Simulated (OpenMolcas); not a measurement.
**A workflow on C4H5NS (4-methylthiazole)**

Aim: a single-point energy (HF/ANO-L-MB), then a single-point energy (CASSCF(8,8)/ANO-L-VDZP), then a single-point energy (CASPT2(8,8)/ANO-L-VDZP) of C4H5NS (4-methylthiazole). 

The calculation is run with OpenMolcas 26.06.

## 1. Starting point

The species is C4H5NS (11 atoms), typed as a singlet with charge 0. SMILES: `Cc1cscn1`. The coordinates come from a GFN2-xTB relaxation.

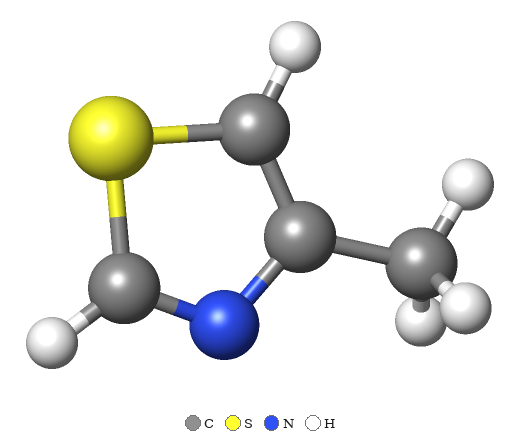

The structure, seen from a chosen angle (carbon grey, sulfur yellow, nitrogen blue, hydrogen white).

## 2. The energy at HF/ANO-L-MB (run 1)

File step1.input:

```
&GATEWAY
  Coord
  11
  angstrom
  C       -0.160300      -0.672620       1.520600
  C       -0.003630      -0.077410       0.164870
  C        1.170090       0.128810      -0.494770
  S        0.892240       0.847600      -2.033380
  C       -0.805460       0.814620      -1.667740
  N       -1.105740       0.322010      -0.526770
  H        0.794970      -1.031110       1.892860
  H       -0.868400      -1.497380       1.479350
  H       -0.556430       0.073350       2.207530
  H        2.166480      -0.095810      -0.173030
  H       -1.523820       1.187950      -2.369540
  Basis=ANO-L-MB
  Group=NoSym

&SEWARD

&SCF
  PrOrbitals=0
```

Command:

```sh
$ export MOLCAS_MEM=1860
$ pymolcas step1.input > step1.log
```

Log:

```text
--- Start Module: gateway ---

                                              &GATEWAY

                       available to each process: 1.9 GB of memory, 1 thread

++    Symmetry information:
      ---------------------

                    Character Table for C1

                             E
                    a        1  x, y, xy, Rz, z, xz, Ry, yz, Rx, I
--

++    Basis set information:
      ----------------------

      Basis set label: C.ANO-L...2S1P.

[... 191 lines left out ...]
      Nuclear repulsion energy =  275.06236898
[... 41 lines left out ...]
                                   SCF        iterations: Energy and convergence statistics
[... 20 lines left out ...]
 *                                             SCF/KS-DFT Program, Final results                                             *
[... 75 lines left out ...]
      Dipole Moment (debye):
[... 11 lines left out ...]
--- Stop Module: scf /rc=_RC_ALL_IS_WELL_ ---

.##################.
.# Happy landing! #.
.##################.

    Timing: Wall=4.52 User=4.10 System=0.41
```

It took 4.8 s on 1 thread of Arm Neoverse V1, shared host; peak memory 0.37 GiB.

## 3. A single-point energy at CASSCF(8,8)/ANO-L-VDZP (RICD fitting) (run 2)

File step2.input:

```
>>> EXPORT MOLCAS_PRINT=2

&GATEWAY
  Coord
  11
  angstrom
  C       -0.160300      -0.672620       1.520600
  C       -0.003630      -0.077410       0.164870
  C        1.170090       0.128810      -0.494770
  S        0.892240       0.847600      -2.033380
  C       -0.805460       0.814620      -1.667740
  N       -1.105740       0.322010      -0.526770
  H        0.794970      -1.031110       1.892860
  H       -0.868400      -1.497380       1.479350
  H       -0.556430       0.073350       2.207530
  H        2.166480      -0.095810      -0.173030
  H       -1.523820       1.187950      -2.369540
  Basis = ANO-L-MB
  Group = NoSym

&SEWARD

&RASSCF
  FileOrb = $CurrDir/step1.ScfOrb
  Spin = 1
  Nactel = 8 0 0
  Inactive = 22
  Ras2 = 8
  OrbListing = Nothing
>>> COPY $Project.RunFile RUNFIL1
>>> COPY $Project.RasOrb INPORB

&GATEWAY
  Coord
  11
  angstrom
  C       -0.160300      -0.672620       1.520600
  C       -0.003630      -0.077410       0.164870
  C        1.170090       0.128810      -0.494770
  S        0.892240       0.847600      -2.033380
  C       -0.805460       0.814620      -1.667740
  N       -1.105740       0.322010      -0.526770
  H        0.794970      -1.031110       1.892860
  H       -0.868400      -1.497380       1.479350
  H       -0.556430       0.073350       2.207530
  H        2.166480      -0.095810      -0.173030
  H       -1.523820       1.187950      -2.369540
  Basis = ANO-L-VDZP
  Group = NoSym
  RICD

&SEWARD
>>> COPY $Project.RunFile RUNFIL2

&EXPBAS

&RASSCF
  FileOrb = $Project.ExpOrb
  Spin = 1
  Nactel = 8 0 0
  Inactive = 22
  Ras2 = 8
  OrbListing = Nothing
  OrbAppear = Compact
```

Command:

```sh
$ export MOLCAS_MEM=1860
$ pymolcas step2.input > step2.log
```

Log:

```text
--- Start Module: gateway ---

                                              &GATEWAY

                       available to each process: 1.9 GB of memory, 1 thread

++    Symmetry information:
      ---------------------

                    Character Table for C1

                             E
                    a        1  x, y, xy, Rz, z, xz, Ry, yz, Rx, I
--

++    Basis set information:
      ----------------------

      Basis set label: C.ANO-L...2S1P.

[... 278 lines left out ...]
      Note: transformation to natural orbitals
[... 22 lines left out ...]
      RASSCF energy for state  1                   -605.93273297
[... 352 lines left out ...]
      Nuclear repulsion energy =  275.06236898
[... 98 lines left out ...]
      Natural orbitals and occupation numbers for root  1
[... 53 lines left out ...]
      Dipole Moment (debye):
[... 56 lines left out ...]
--

      Average orbitals are written to the RASORB file
      Natural orbitals for root   1 are written to the RASORB.1 file
      Spin density orbitals for root   1 are written to the SPDORB.1 file

--- Stop Module: rasscf /rc=_RC_ALL_IS_WELL_ ---
--- Module rasscf spent 8 seconds ---

.##################.
.# Happy landing! #.
.##################.

    Timing: Wall=19.09 User=17.82 System=1.24
```

Run time: 20 s. Hardware: 1 thread of Arm Neoverse V1, shared host; peak memory 0.37 GiB.

## 4. A single-point energy at CASPT2(8,8)/ANO-L-VDZP (RICD fitting, ipea shift 0.25 Eh, pt2 variant SS) (run 3)

File step3.input:

```
&GATEWAY
 Coord
 11
 angstrom
 C       -0.160300      -0.672620       1.520600
 C       -0.003630      -0.077410       0.164870
 C        1.170090       0.128810      -0.494770
 S        0.892240       0.847600      -2.033380
 C       -0.805460       0.814620      -1.667740
 N       -1.105740       0.322010      -0.526770
 H        0.794970      -1.031110       1.892860
 H       -0.868400      -1.497380       1.479350
 H       -0.556430       0.073350       2.207530
 H        2.166480      -0.095810      -0.173030
 H       -1.523820       1.187950      -2.369540
 Basis=ANO-L-VDZP
 Group=NoSym
 RICD

&SEWARD

&RASSCF
 FileOrb=$CurrDir/step2.RasOrb
 Spin=1
 Nactel=8 0 0
 Inactive=22
 Ras2=8
 OrbListing=Nothing
 OrbAppear=Compact

&CASPT2
 Imaginary=0.2
```

Command:

```sh
$ export MOLCAS_MEM=1860
$ pymolcas step3.input > step3.log
```

Log:

```text
--- Start Module: gateway ---

                                              &GATEWAY

                       available to each process: 1.9 GB of memory, 1 thread

++    Symmetry information:
      ---------------------

                    Character Table for C1

                             E
                    a        1  x, y, xy, Rz, z, xz, Ry, yz, Rx, I
--

++    Basis set information:
      ----------------------

      Basis set label: C.ANO-L...3S2P1D.

[... 279 lines left out ...]
      Convergence after  7 iterations
[... 19 lines left out ...]
      Natural orbitals and occupation numbers for root  1
[... 23 lines left out ...]
::    RASSCF root number  1 Total energy:   -606.50664749
[... 140 lines left out ...]
      Imaginary shift                            0.20
[... 51 lines left out ...]
      Reference weight:           0.78739
[... 16 lines left out ...]
   (Skipping property calculation,
    use PROP keyword to activate)
--

  Total CASPT2 energies:
::    CASPT2 Root  1     Total energy:   -607.23693973

  A NEW JOBIPH FILE NAMED 'JOBMIX' IS PREPARED.
********************************************************************************
--- Stop Module: caspt2 /rc=_RC_ALL_IS_WELL_ ---
--- Module caspt2 spent 6 seconds ---

.##################.
.# Happy landing! #.
.##################.

    Timing: Wall=17.24 User=15.98 System=1.15
```

It took 18 s on 1 thread of Arm Neoverse V1, shared host; peak memory 0.11 GiB.

## 5. Results

```
                                                     quantity          value
                             run 1, HF/ANO-L-MB: total energy  -605.84195 Eh
                            run 1, HF/ANO-L-MB: dipole moment         1.52 D
                              run 1, HF/ANO-L-MB: HOMO energy      -11.91 eV
                              run 1, HF/ANO-L-MB: LUMO energy        1.22 eV
                            run 1, HF/ANO-L-MB: HOMO–LUMO gap       13.13 eV
                  run 2, CASSCF(8,8)/ANO-L-VDZP: total energy  -606.50665 Eh
run 2, CASSCF(8,8)/ANO-L-VDZP: dipole moment (CASSCF density)         1.21 D
                  run 3, CASPT2(8,8)/ANO-L-VDZP: total energy  -607.23694 Eh
run 3, CASPT2(8,8)/ANO-L-VDZP: dipole moment (CASSCF density)         1.21 D
```

**Reading.** Mulliken charges (run 1, HF/ANO-L-MB) run from -0.70 on C1 to +0.32 on S4.
